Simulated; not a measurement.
# A GaN/AlN heterostructure: alignment and tunnelling, part 3 of 5

Aim: the band alignment of GaN/AlN and what a thin layer of the second crystal passes. The lead is GaN zinc blende(001) and the layer set into it AlN zinc blende(001), on a common net of side 3.217 Å (+0.0 % and +3.4 % against typed lattice constants near PBE's). Layer spacings come from each crystal relaxed along the normal on that net, and the joins take bond lengths estimated from both crystals. The first steps treat the bulk crystals alone. A measured valence offset exists (0.60 eV, GaN higher) and is compared at the end.

PBE DFT, plane waves, PAW files (the session's first sound run).

So far, slowest decay in the lead, at its filling level (Å⁻¹): step 6 (transmission through the layer, stack GaN 16 / AlN 2 …) 0.120.

### Step 7. Transmission through the layer, stack GaN 16 / AlN 6, barrier thickness 6.4 Å

Level of this step: PBE DFT, plane waves, PAW files; ballistic transmission by layer matching, the first crystal as both leads.

System of this step: GaN (16) / AlN (6). The cell holds 22 atoms: 8 Ga, 11 N and 3 Al. Cell: a = 3.217 Å, b = 3.217 Å, c = 24.648 Å, α = 86.3°, β = 86.3°, γ = 90.0°. Regions: 0: GaN, 16 atoms (8 Ga and 8 N); 1: AlN, 6 atoms (3 Al and 3 N). The structure's axis is c.

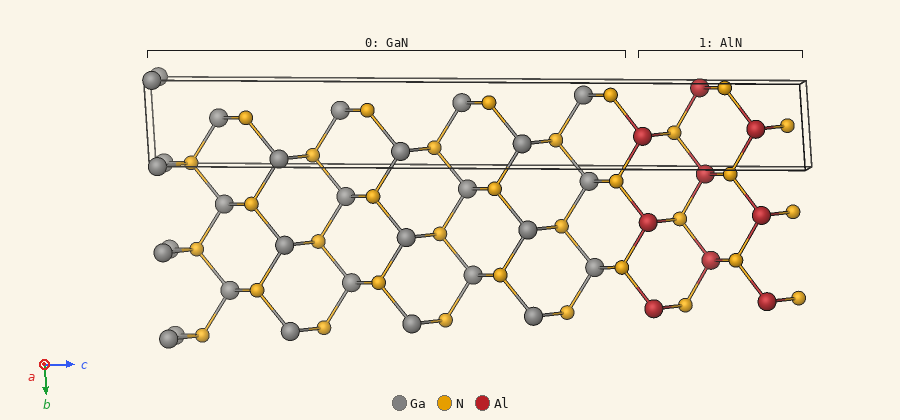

The cell of this step (gallium grey, nitrogen orange, aluminium red). Bonds to atoms that aren't drawn are left out. 1×3×1 cells are drawn. Some periodic images of atoms are drawn too.

A thicker layer on the same net, with the same lead.

Input file input.yaml:

```yaml
crystal:
  lattice:
    - [3.217, 0.0, 0.0]
    - [0.0, 3.217, 0.0]
    - [1.6085, 1.6085, 24.5426988697]
  atoms:
    - { symbol: Ga, position: [0.0, 0.0, 0.0] }
    - { symbol: "N", position: [0.4768394, -0.0231606, 0.0463212] }
    - { symbol: Ga, position: [0.4536788, 0.4536788, 0.0926424] }
    - { symbol: "N", position: [-0.0694818, 0.4305182, 0.1389636] }
    - { symbol: Ga, position: [-0.0926424, -0.0926424, 0.1852848] }
    - { symbol: "N", position: [0.384197, -0.115803, 0.231606] }
    - { symbol: Ga, position: [0.3610364, 0.3610364, 0.2779272001] }
    - { symbol: "N", position: [-0.1621242, 0.3378758, 0.3242484001] }
    - { symbol: Ga, position: [-0.1852848, -0.1852848, 0.3705696001] }
    - { symbol: "N", position: [0.2915546, -0.2084454, 0.4168908001] }
    - { symbol: Ga, position: [0.268394, 0.268394, 0.4632120001] }
    - { symbol: "N", position: [-0.2547666001, 0.2452333999, 0.5095332001] }
    - { symbol: Ga, position: [-0.2779272001, -0.2779272001, 0.5558544001] }
    - { symbol: "N", position: [0.1989121999, -0.3010878001, 0.6021756001] }
    - { symbol: Ga, position: [0.1757515999, 0.1757515999, 0.6484968001] }
    - { symbol: "N", position: [-0.3474090001, 0.1525909999, 0.6948180001] }
    - { symbol: Al, position: [-0.3696021527, -0.3696021527, 0.7392043054] }
    - { symbol: "N", position: [0.108829169, -0.391170831, 0.7823416621] }
    - { symbol: Al, position: [0.0872604906, 0.0872604906, 0.8254790188] }
    - { symbol: "N", position: [-0.4343081877, 0.0656918123, 0.8686163755] }
    - { symbol: Al, position: [-0.4558768661, -0.4558768661, 0.9117537322] }
    - { symbol: "N", position: [0.0225544556, -0.4774455444, 0.9548910889] }
kpoints:
  mp_grid: { grid: [8, 8, 1] }
scf:
  occupations: { method: fixed }
  max_iter: 120
hamiltonian:
  xc: pbe
output:
  eigenvalues: true
  transmission:
    leads: [[7, 9]]
    kpoints: [[0.0, 0.0]]
    e_range: [-1.5, 3.5]
    de: 0.06
  write_potential: true
  write_density: true
  volumetric_format: npy
  elf: true
```

Started as:

```bash
$ dft run input.yaml --threads 4 --pin off --max-ram 16384MiB --backend cpu --events-out ev --progress --plain --runs-dir out
```

Numbers of over 12 decimals in the logs are rounded to 6 here.

Output:

```text
[...]
Crystal: 22 atoms, lattice volume = 253.995 Å³
Basis set: ecut = 420 eV, 4943 PW (Γ)
Bands: 106, of which v1, the nominal top of the filled ones, is band 84 counted from 1 (83 counted from 0)
Symmetry: 1 space group operations
k-points: 34 of 64 (time reversal used)
[...]
SCF iter   1: F=—  HF=-36115.777054 eV  |F-HF|=—  |Δ(HF+E_count)|=         —  Δρ=9.72e-4  dr2=2.18e-2  ethr=1.77e-3  ⟨swp⟩=4.9  Hψ=11648  notcnv=0  defer=659
[...]
SCF iter   7: F=-36115.774696 eV  HF=-36115.774696 eV  |F-HF|=4.66e-8  |Δ(HF+E_count)|=   5.14e-7  Δρ=6.08e-6  dr2=8.24e-8  ethr=5.95e-11  ⟨swp⟩=13.2  Hψ=17617  notcnv=0
SCF 1 converged in 7 iterations: F = -36115.774696 eV  dr2 = 8.24e-8
[...]
transmission: 7 of 31 steps passed
transmission: 11 of 31 steps passed
[...]
transmission: 31 of 31 steps passed
SCF converged after 7 iterations
Free energy (F): -36115.774696 eV
[...]
Internal energy: -36115.774696 eV  (E = F + TS)
E sigma→0 (E₀):  -36115.774696 eV
Fermi energy:    8.676400 eV
[...]
--- Band table (eV; the first three rows and the last of 34) ---
  k-point 0: bands = [... 80 lower, 8.4419, 8.6148, 8.6744, 8.6764, 10.5181, 11.3817, 11.5994, 11.7545, ... 18 higher]
  k-point 1: bands = [... 80 lower, 8.4223, 8.4485, 8.5255, 8.6368, 11.3429, 11.8081, 12.0995, 12.1726, ... 18 higher]
  k-point 2: bands = [... 80 lower, 8.1289, 8.1493, 8.3366, 8.4966, 12.5182, 12.6093, 12.8641, 13.1117, ... 18 higher]
  k-point 33: bands = [... 80 lower, 6.1593, 6.1636, 6.2069, 6.2193, 11.7318, 11.8315, 12.2523, 12.5564, ... 18 higher]
--- Transmission ---
  basis      : 89 plane waves across, 31 finite elements along
  points     : 1, as listed
[...]
channels       : 0.000000e0 a spin
[...]
slowest decay  : 0.1195 /Å at (0.0000, 0.0000)
  junction   : crystal 0 to crystal 0, 9.15 to 31.42 Å
    transmission   : 0.000000e0 a spin
[...]
```

Wall time 36 s (4 threads of Arm Neoverse V1, shared host); peak memory 1.2 GiB.

Numbers from this step:

```yaml
free_energy: -36115.7747 eV
fermi_energy: 8.676 eV
gap_on_the_k_mesh: 1.842 eV
potential_step_in_the_lower_lead: 1.5 meV
```

One spin. Table of transmission, mean over the listed wavevectors by energy, zero at the highest filled level on the SCF mesh:

```csv
energy (eV),"transmission, mean over the listed wavevectors"
-1.500,2.68
-1.020,1.11
-0.480,0.450
0.000,0.169
0.480,0
1.020,0
1.500,0
1.980,0.198
2.520,0.380
2.760,0.432
3.000,0.641
```

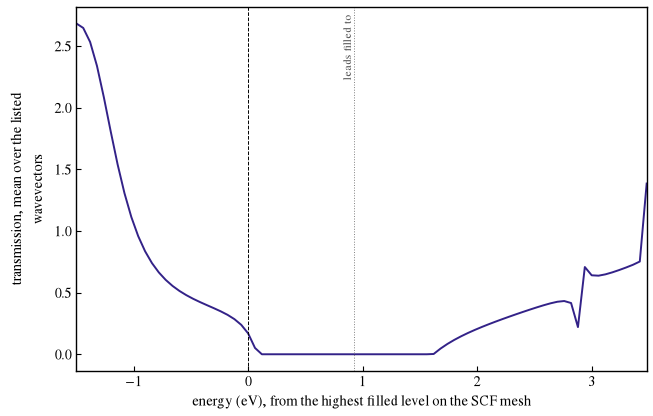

Transmission, mean over the listed wavevectors against energy.

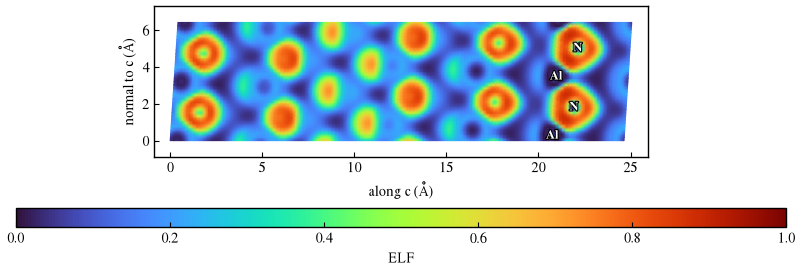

ELF in the ca plane at fractional y = 0.066, with atoms of Al and N within 0.2 Å of it. It is the smooth field of the valence electrons, not physical close to the nuclei.

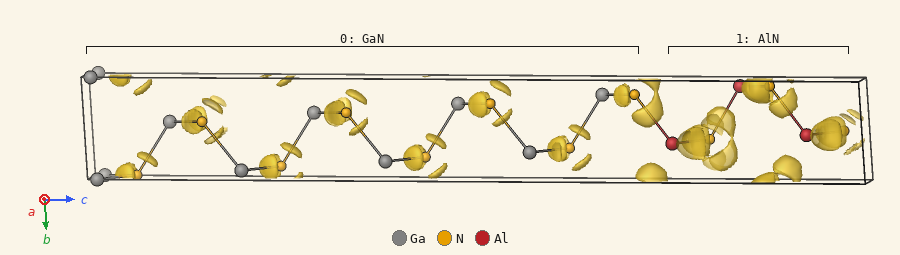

Surface of ELF = 0.82. Bonds to atoms that aren't drawn are left out.

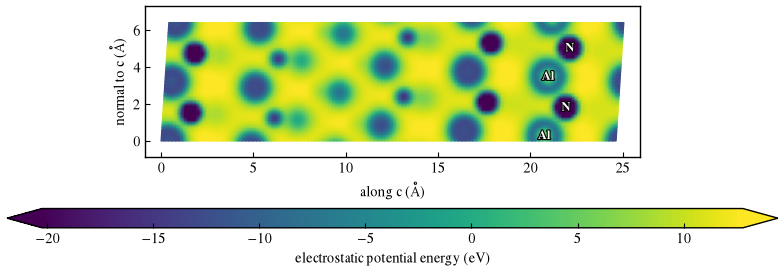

Electrostatic potential energy in the ca plane at fractional y = 0.066, with atoms of Al and N within 0.2 Å of it. With pseudopotentials it is smooth inside the atoms' cores, unlike the true potential.

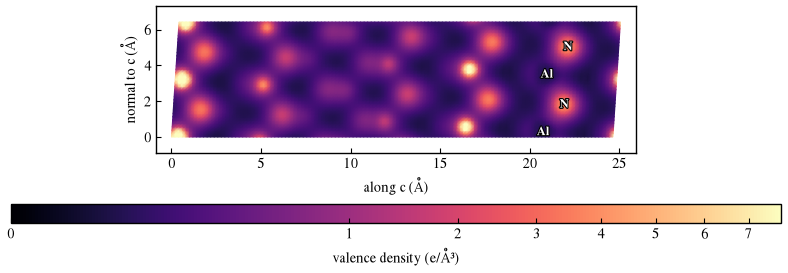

Valence density in the ca plane at fractional y = 0.066, with atoms of Al and N within 0.2 Å of it. It is the smooth field of the valence electrons, not physical close to the nuclei. The colour scale is stretched toward low values.

At the listed wavevectors the lead's channels close after +0.06 eV and open again at +1.62 eV (grid energies). At +1.82 eV, 0.2 eV over the upper of these grid energies, the mean transmission is 0.13, and at -0.14 eV it is 0.30. In the worse lead the potential repeats within 1.5 meV, which the program lets pass.

### Step 8. Transmission through the layer, stack GaN 16 / AlN 8, barrier thickness 8.52 Å

System of this step: GaN (16) / AlN (8). The cell holds 24 atoms: 8 Ga, 12 N and 4 Al. Cell: a = 3.217 Å, b = 3.217 Å, c = 26.660 Å, α = 90.0°, β = 90.0°, γ = 90.0°. Regions: 0: GaN, 16 atoms (8 Ga and 8 N); 1: AlN, 8 atoms (4 Al and 4 N). The structure's axis is c.

A thicker layer on the same net, with the same lead.

Input file input.yaml:

```yaml
crystal:
  lattice:
    - [3.217, 0.0, 0.0]
    - [0.0, 3.217, 0.0]
    - [0.0, 0.0, 26.6601131803]
  atoms:
    - { symbol: Ga, position: [0.0, 0.0, 0.0] }
    - { symbol: "N", position: [0.5, 0.0, 0.0426422519] }
    - { symbol: Ga, position: [0.5, 0.5, 0.0852845039] }
    - { symbol: "N", position: [0.0, 0.5, 0.1279267558] }
    - { symbol: Ga, position: [0.0, 0.0, 0.1705690078] }
    - { symbol: "N", position: [0.5, 0.0, 0.2132112597] }
    - { symbol: Ga, position: [0.5, 0.5, 0.2558535117] }
    - { symbol: "N", position: [0.0, 0.5, 0.2984957636] }
    - { symbol: Ga, position: [0.0, 0.0, 0.3411380156] }
    - { symbol: "N", position: [0.5, 0.0, 0.3837802675] }
    - { symbol: Ga, position: [0.5, 0.5, 0.4264225195] }
    - { symbol: "N", position: [0.0, 0.5, 0.4690647714] }
    - { symbol: Ga, position: [0.0, 0.0, 0.5117070233] }
    - { symbol: "N", position: [0.5, 0.0, 0.5543492753] }
    - { symbol: Ga, position: [0.5, 0.5, 0.5969915272] }
    - { symbol: "N", position: [0.0, 0.5, 0.6396337792] }
    - { symbol: Al, position: [0.0, 0.0, 0.6804948107] }
    - { symbol: "N", position: [0.5, 0.0, 0.7202060883] }
    - { symbol: Al, position: [0.5, 0.5, 0.7599173659] }
    - { symbol: "N", position: [0.0, 0.5, 0.7996286435] }
    - { symbol: Al, position: [0.0, 0.0, 0.8393399211] }
    - { symbol: "N", position: [0.5, 0.0, 0.8790511986] }
    - { symbol: Al, position: [0.5, 0.5, 0.9187624762] }
    - { symbol: "N", position: [0.0, 0.5, 0.9584737538] }
kpoints:
  mp_grid: { grid: [8, 8, 1] }
scf:
  occupations: { method: fixed }
  max_iter: 120
hamiltonian:
  xc: pbe
output:
  eigenvalues: true
  transmission:
    leads: [[7, 9]]
    kpoints: [[0.0, 0.0]]
    e_range: [-1.5, 3.5]
    de: 0.06
  write_potential: true
  write_density: true
  volumetric_format: npy
```

Output:

```text
[...]
Crystal: 24 atoms, lattice volume = 275.908 Å³
Basis set: ecut = 420 eV, 5401 PW (Γ)
Bands: 112, of which v1, the nominal top of the filled ones, is band 88 counted from 1 (87 counted from 0)
Symmetry: 4 space group operations
[...]
k-points: 25 of 64
[...]
--- Transmission ---
  basis      : 89 plane waves across, 34 finite elements along
  points     : 1, as listed
[...]
crystal 0  : Ga1N1, at the sites [7, 9], period 2.2737 Å, over 18.19 Å; its Hamiltonian steps by up to 1.6 meV
[...]
channels       : 0.000000e0 a spin
[...]
slowest decay  : 0.1185 /Å at (0.0000, 0.0000)
  junction   : crystal 0 to crystal 0, 9.04 to 33.42 Å
    transmission   : 0.000000e0 a spin
[...]
[key lines of the parts left out:]
SCF converged after 7 iterations
Free energy (F): -37039.949604 eV
Fermi energy:    8.564760 eV
```

The job ended after 30 s (4 threads; peak memory 1.2 GiB; 2 min of CPU time).

At the listed wavevectors the lead's channels close after +0.06 eV and open again at +1.62 eV (grid energies). At +1.82 eV, 0.2 eV over the upper of these grid energies, the mean transmission is 0.051, and at -0.14 eV it is 0.15. In the worse lead the potential repeats within 1.6 meV, which the program lets pass.

### Step 9. Transmission through the layer, stack GaN 16 / AlN 10, barrier thickness 10.64 Å

System of this step: GaN (16) / AlN (10). The cell holds 26 atoms: 8 Ga, 13 N and 5 Al. Cell: a = 3.217 Å, b = 3.217 Å, c = 28.867 Å, α = 86.8°, β = 86.8°, γ = 90.0°. Regions: 0: GaN, 16 atoms (8 Ga and 8 N); 1: AlN, 10 atoms (5 Al and 5 N). The structure's axis is c.

A thicker layer on the same net, with the same lead.

Input file input.yaml:

```yaml
crystal:
  lattice:
    - [3.217, 0.0, 0.0]
    - [0.0, 3.217, 0.0]
    - [1.6085, 1.6085, 28.7775274909]
  atoms:
    - { symbol: Ga, position: [0.0, 0.0, 0.0] }
    - { symbol: "N", position: [0.4802476557, -0.0197523443, 0.0395046886] }
    - { symbol: Ga, position: [0.4604953114, 0.4604953114, 0.0790093773] }
    - { symbol: "N", position: [-0.0592570329, 0.4407429671, 0.1185140659] }
    - { symbol: Ga, position: [-0.0790093773, -0.0790093773, 0.1580187545] }
    - { symbol: "N", position: [0.4012382784, -0.0987617216, 0.1975234432] }
    - { symbol: Ga, position: [0.3814859341, 0.3814859341, 0.2370281318] }
    - { symbol: "N", position: [-0.1382664102, 0.3617335898, 0.2765328204] }
    - { symbol: Ga, position: [-0.1580187545, -0.1580187545, 0.3160375091] }
    - { symbol: "N", position: [0.3222289012, -0.1777710988, 0.3555421977] }
    - { symbol: Ga, position: [0.3024765568, 0.3024765568, 0.3950468863] }
    - { symbol: "N", position: [-0.2172757875, 0.2827242125, 0.434551575] }
    - { symbol: Ga, position: [-0.2370281318, -0.2370281318, 0.4740562636] }
    - { symbol: "N", position: [0.2432195239, -0.2567804761, 0.5135609522] }
    - { symbol: Ga, position: [0.2234671796, 0.2234671796, 0.5530656408] }
    - { symbol: "N", position: [-0.2962851647, 0.2037148353, 0.5925703295] }
    - { symbol: Al, position: [-0.3152124288, -0.3152124288, 0.6304248576] }
    - { symbol: "N", position: [0.1663928853, -0.3336071147, 0.6672142293] }
    - { symbol: Al, position: [0.1479981995, 0.1479981995, 0.704003601] }
    - { symbol: "N", position: [-0.3703964863, 0.1296035137, 0.7407929727] }
    - { symbol: Al, position: [-0.3887911722, -0.3887911722, 0.7775823444] }
    - { symbol: "N", position: [0.092814142, -0.407185858, 0.8143717161] }
    - { symbol: Al, position: [0.0744194561, 0.0744194561, 0.8511610878] }
    - { symbol: "N", position: [-0.4439752297, 0.0560247703, 0.8879504595] }
    - { symbol: Al, position: [-0.4623699156, -0.4623699156, 0.9247398312] }
    - { symbol: "N", position: [0.0192353986, -0.4807646014, 0.9615292029] }
kpoints:
  mp_grid: { grid: [8, 8, 1] }
scf:
  occupations: { method: fixed }
  max_iter: 120
hamiltonian:
  xc: pbe
output:
  eigenvalues: true
  dos: { projected: true, e_range: [-5, 7], de: 0.05 }
  transmission:
    leads: [[7, 9]]
    kpoints: [[0.0, 0.0]]
    e_range: [-1.5, 3.5]
    de: 0.06
  write_potential: true
  write_density: true
  volumetric_format: npy
checkpoint:
  write: b10.run
  compress: false
  write_wavefunctions: false
```

Output:

```text
[...]
Crystal: 26 atoms, lattice volume = 297.821 Å³
Basis set: ecut = 420 eV, 5837 PW (Γ)
Bands: 118, of which v1, the nominal top of the filled ones, is band 92 counted from 1 (91 counted from 0)
Symmetry: 1 space group operations
k-points: 34 of 64 (time reversal used)
[...]
k-point 33: bands = [... 88 lower, 6.0079, 6.0184, 6.0347, 6.0481, 11.3711, 11.4261, 11.9167, 12.1400, ... 22 higher]
--- Transmission ---
  basis      : 89 plane waves across, 37 finite elements along
  points     : 1, as listed
[...]
channels       : 0.000000e0 a spin
[...]
slowest decay  : 0.1185 /Å at (0.0000, 0.0000)
  junction   : crystal 0 to crystal 0, 9.04 to 35.54 Å
    transmission   : 0.000000e0 a spin
[...]
[key lines of the parts left out:]
SCF converged after 7 iterations
Free energy (F): -37964.124423 eV
Fermi energy:    8.470290 eV
```

Run time: 51 s. Hardware: 4 threads; peak memory 1.5 GiB; 3.4 min of CPU time.

One spin. The transmission, mean over the listed wavevectors by energy, zero at the highest filled level on the SCF mesh:

```csv
energy (eV),"transmission, mean over the listed wavevectors"
-1.500,2.56
-1.140,2.67
-1.020,1.33
-0.480,0.158
0.000,0.0341
0.480,0
1.020,0
1.500,0
1.980,0.0339
2.520,0.110
3.000,0.365
```

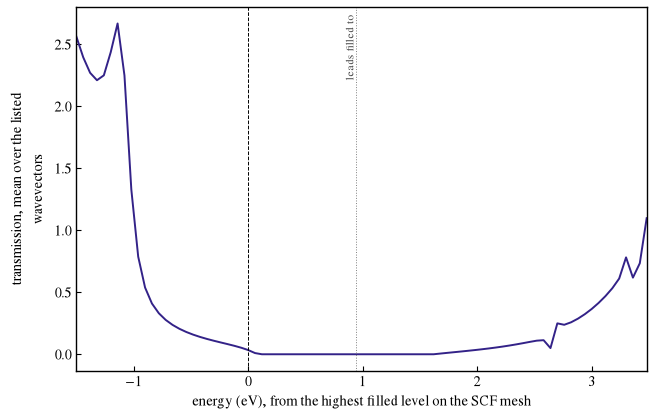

Transmission, mean over the listed wavevectors against energy.

At the listed wavevectors the lead's channels close after +0.06 eV and open again at +1.62 eV (grid energies). At +1.82 eV, 0.2 eV over the upper of these grid energies, the mean transmission is 0.019, and at -0.14 eV it is 0.073. In the worse lead the potential repeats within 1.5 meV, which the program lets pass.

### Step 10. The series together

Times are for 4 threads of Arm Neoverse V1, shared host. The series side by side:

```csv
no.,barrier thickness (Å),potential step in the lower lead (meV),time,memory (GiB)
1,2.17,1.4,23 s,1.0
2,6.4,1.5,36 s,1.2
3,8.52,1.6,30 s,1.2
4,10.64,1.5,51 s,1.5
```

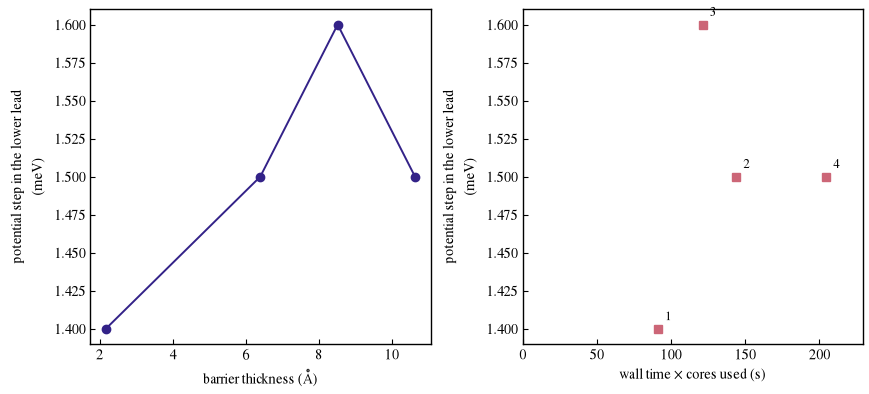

The series as plots; the last panel sets the first result against cost, with the runs numbered as in the table.

The runs together. Transmission, mean over the listed wavevectors against energy, zero at the highest filled level on the SCF mesh:

```csv
energy (eV),2.17,6.4,8.52,10.64
-1.500,2.29,2.68,2.35,2.56
-1.260,2.23,2.08,2.66,2.25
-1.140,2.19,1.54,2.07,2.67
-1.020,2.16,1.11,1.09,1.33
-0.480,1.87,0.450,0.262,0.158
0.000,0.827,0.169,0.0779,0.0341
0.480,0,0,0,0
1.020,0,0,0,0
1.500,0,0,0,0
1.980,0.797,0.198,0.0881,0.0339
2.520,0.880,0.380,0.235,0.110
2.880,0.894,0.220,0.377,0.287
3.000,0.891,0.641,0.444,0.365
3.360,0.980,0.726,0.663,0.618
```

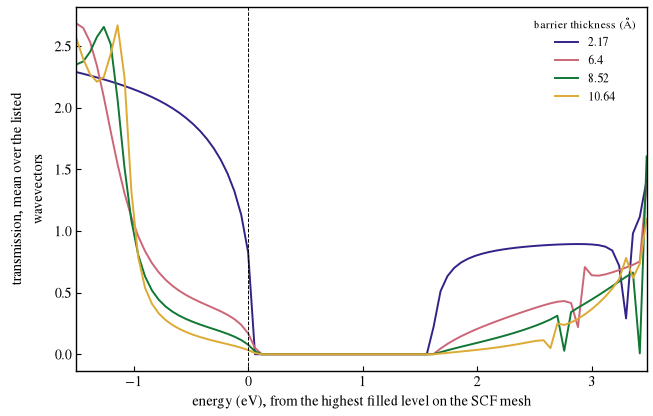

Transmission, mean over the listed wavevectors against energy.

### Step 11. Aligning the bands

This step: Band offsets by the line-up of averaged potentials, PBE DFT, plane waves, PAW files.

The middles of both crystals in the thickest stack are taken as bulk-like. The averaged potential there ties each bulk run's band edges to one scale.

Input file align.yaml:

```yaml
offset:
  left: { bulk: { run: GaN.run }, window: [6.229, 10.776], period: 2.2737 }
  right: { bulk: { run: AlN.run }, window: [21.158, 24.703], period: 2.1174 }
  interface: { run: b10.run, axis: 3 }
```

Started as:

```bash
$ dft align-bands align.yaml -- --threads 4 --pin off
```

Output:

```text
valence offset -0.723 eV, conduction offset +0.703 eV (right less left)
  left: levels by pbe on the potential of pbe; from 6.23 to 10.78 Å its average varies by 0.0022 eV and climbs by +0.0022; the bulk's density to 0.00 %
  right: levels by pbe on the potential of pbe; from 21.16 to 24.70 Å its average varies by 0.0022 eV and climbs by +0.0021; the bulk's density to 0.00 %
  line-up -0.0623 eV
```

Elapsed: 0.09 s, on 4 threads.

Numbers from this step:

```yaml
valence_band_offset: -0.7225 eV
conduction_band_offset: 0.7032 eV
line_up_of_the_mean_potentials: -0.06234 eV
climb_of_the_potential_across_the_left_window: 0.002171 eV
climb_of_the_potential_across_the_right_window: 0.002116 eV
```

The valence offset is -0.72 eV. Inside the windows the averaged potential varies by 0.0022 eV at most, within the program's limit of 0.03 eV. By hand: the valence edge lies +4.103 eV from the mean potential in the first crystal and +3.443 eV in the second, and the means differ by -0.062 eV across the join, so the offset is (+3.443) − (+4.103) + (-0.062) = -0.723 eV.

(Continued in part 4 of 5.)

[Logs are printed without paths, hosts, clocks, repeated set-up lines and the standing remarks that a program may print on its own settings, such as how far it seeks lower states.]

[Hosts, paths, dates, database ids (printed as entryN), source tags and the programs' standing remarks are cut or masked in the printed files.]
